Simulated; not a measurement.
FH3O2Sn···H2

Input

```
crystal:
  periodic: [false, false, false]
  atoms:
    - { symbol: Sn, position_ang: [0.0, 0.0, 0.0] }
    - { symbol: H, position_ang: [0.0, 0.0, 2.09] }
    - { symbol: O, position_ang: [1.8483, 0.0, -0.6527] }
    - { symbol: H, position_ang: [2.1646, -0.9521, -0.7693] }
    - { symbol: O, position_ang: [-0.9232, 1.5994, -0.6527] }
    - { symbol: H, position_ang: [-1.881, 1.3686, -0.8751] }
    - { symbol: H, position_ang: [-0.8195, -1.4198, -0.5794] }
    - { symbol: F, position_ang: [1.1381, 1.7163, 0.6842] }
    - { symbol: H, position_ang: [0.5989, 0.9032, 1.8933] }
basis:
  gaussian: { orbitals: def2-SVP }
hamiltonian:
  xc: hf
relax:
  f_tol: 0.15
  max_steps: 25
  restrain:
    - { distance: [0, 7], at: 1.87, k: 30.0 }
    - { distance: [8, 1], at: 0.66, k: 30.0 }
    - { distance: [0, 1], at: 2.94, k: 30.0 }
    - { distance: [8, 7], at: 2.12, k: 30.0 }
output:
  orbitals: {}
```

Launched as:

```sh
dft run input.yaml --threads 1 --pin off --max-ram 2048MiB --backend cpu --events-out ev --progress --plain --runs-dir out
```

The fields are those of the run's last geometry, not of the input's.

Core potentials replace the inner electrons of Sn; not at a stationary point (largest force 1.6 eV/Å).

All numbers below come from an electronic-structure code, RHF/def2-SVP.

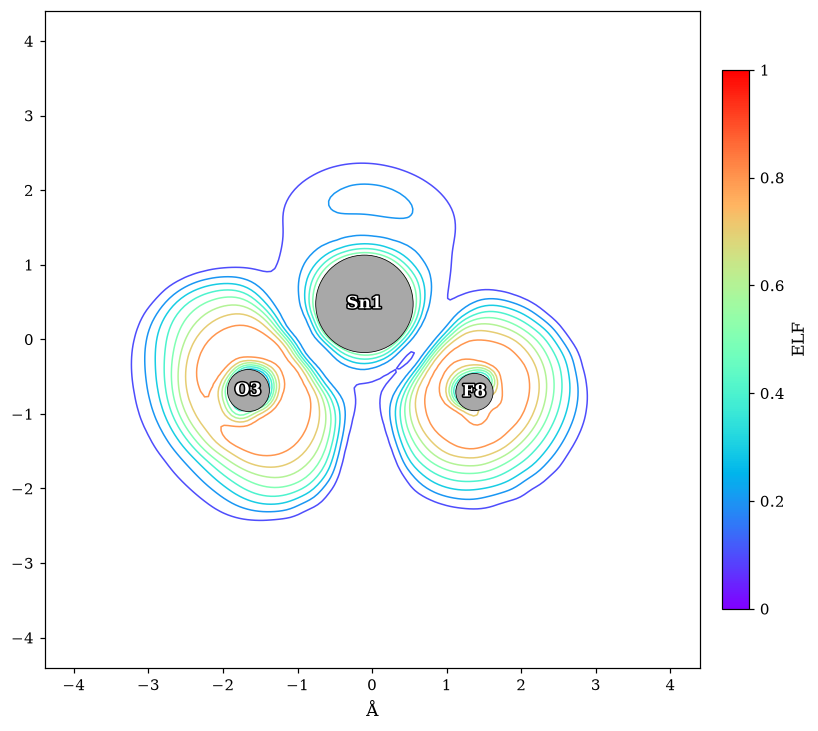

Figure 1. ELF on the plane of atoms O3, Sn1 and F8. Grey discs cover the atomic cores.

> Read the bonding off the picture.

- The plane passes through Sn, O and F nuclei.
- Sn–F (1.89 Å): the ELF peaks at about 0.80 in the valence shell of F, 0.5 Å from its nucleus, and drops to about 0.10 between the two atoms.
- Sn–O (1.94 Å): the ELF peaks at about 0.85 in the valence shell of O, 0.6 Å from its nucleus, and drops to about 0.10 between the two atoms.
- The ELF also peaks beside O3 and F8, away from the bonds: lone-pair regions.

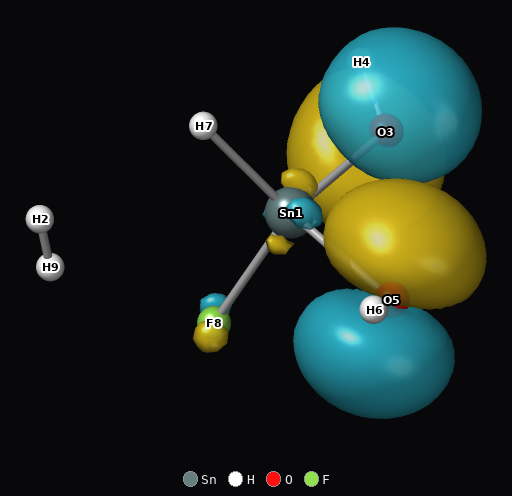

Figure 2. The HOMO−1 at ±0.1 Å⁻³ᐟ² (yellow and cyan are the two phases), seen at an oblique angle.

> What is the character of this orbital?

By Hirshfeld shares it lies mainly on O3 (about 45 %) and O5 (about 45 %); largely a combination of lone pairs on O3 and O5. Its energy is −13.56 eV.

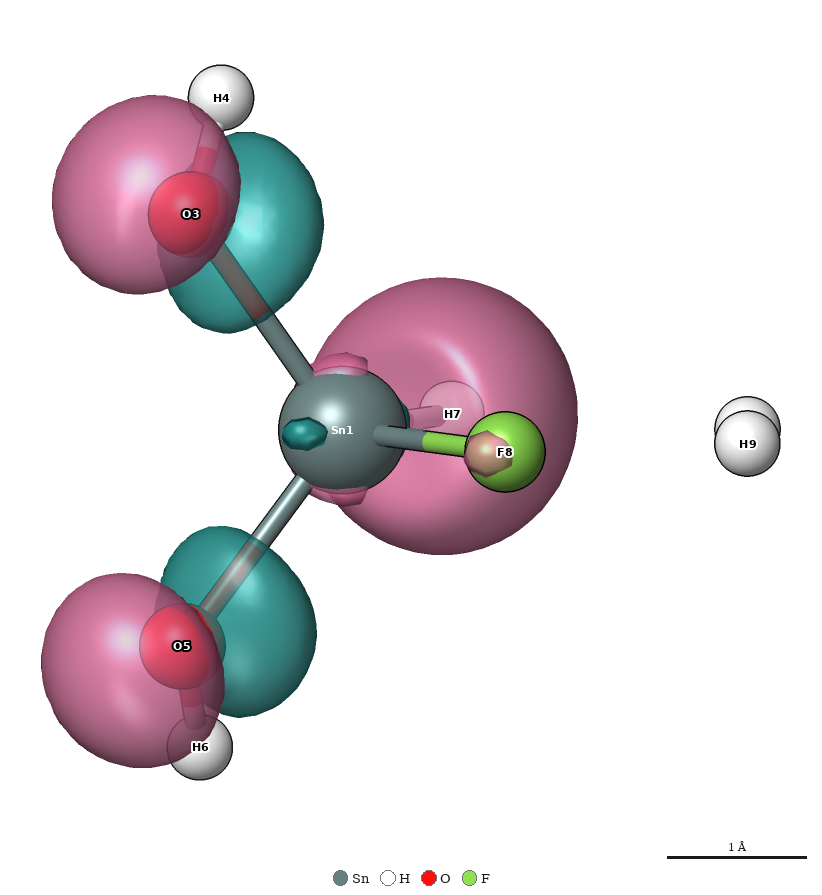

Figure 3. The HOMO at ±0.15 Å⁻³ᐟ² (teal and pink are the two phases), seen across its widest extent.

> Where does this orbital lie, and at what energy?

It lies mainly on H7 (about 25 %), O3 (about 25 %), O5 (about 25 %) and Sn1 (about 20 %). Its energy is −12.98 eV.

Time and hardware: the run behind this (9 atoms in its input) took 21 s on one thread of Arm Neoverse V2, with a peak memory of 0.18 GiB. The host was shared, and the program was a development build.
